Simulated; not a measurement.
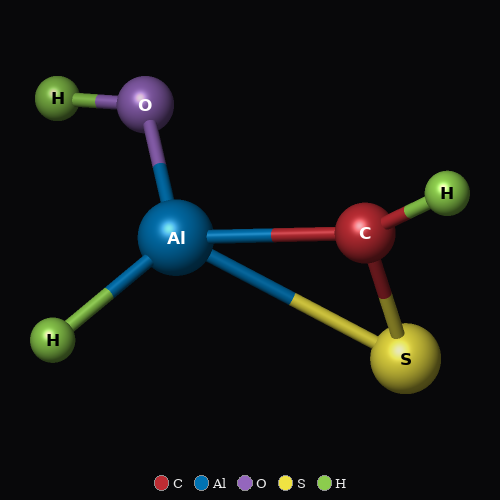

The computed structure is the end point of a PBE0-D4/def2-TZVP optimisation. No frequency run is at hand to confirm it as a minimum. Properties computed with RKS PBE0-D4/def2-TZVPP.

### Estimate the LUMO energy (Kohn–Sham orbital).

−2.99 eV.

### Estimate the HOMO energy (Kohn–Sham orbital).

−7.10 eV.

### What is the dispersion correction?

−12.2 kJ/mol.

Time and hardware: the PBE0-D4/def2-TZVPP run behind this (7 atoms in its input) took 2.7 s of wall time on 2 threads of Arm Neoverse V2. The host was shared, and the program was a development build.
